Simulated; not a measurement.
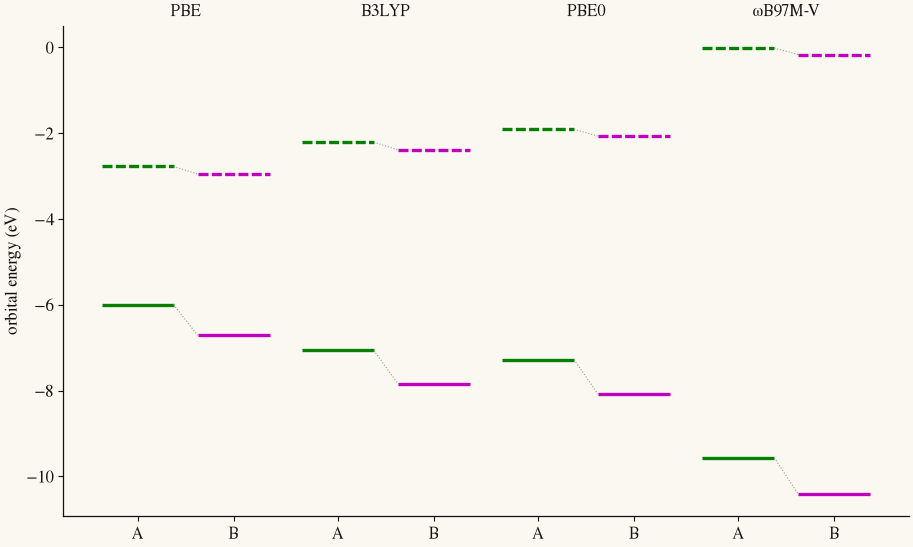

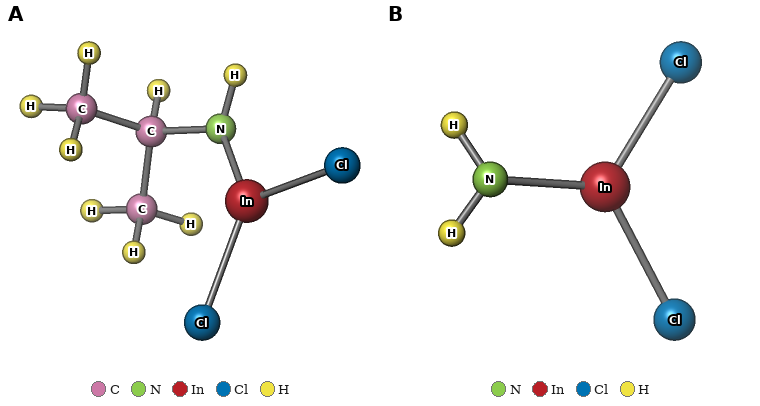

One change: A, C₃H₈Cl₂InN (SMILES CC(C)[NH][In]([Cl])[Cl]), becomes B, InNH₂Cl₂ (SMILES [NH2][In]([Cl])[Cl]). C₃H₇ on N is replaced by H. HOMO (solid) and LUMO (dashed) computed in def2-TZVPP at PBE0-D4/def2-TZVP geometries, both minima by their frequencies, gas phase.

Question: What does the change do to HOMO and LUMO?

Answer: PBE: the HOMO falls by 0.72 eV, the LUMO falls by 0.17 eV, and the separation goes from 3.22 to 3.76 eV. B3LYP: the HOMO falls by 0.78 eV, the LUMO falls by 0.18 eV, and the separation goes from 4.85 to 5.45 eV. PBE0: the HOMO falls by 0.81 eV, the LUMO falls by 0.16 eV, and the separation goes from 5.37 to 6.02 eV. ωB97M-V: the HOMO falls by 0.85 eV, the LUMO falls by 0.15 eV, and the separation goes from 9.55 to 10.25 eV.

Question: Do the functionals agree on the effect?

Answer: They agree on the direction for both levels; the HOMO shift lies between −0.85 and −0.72 eV and the LUMO shift between −0.18 and −0.15 eV, while the separations themselves differ by up to 6.5 eV between functionals.

Known limits of this run: core potentials past krypton; spin-orbit coupling is left out, and with In it can shift these values; one conformer of each flexible molecule.
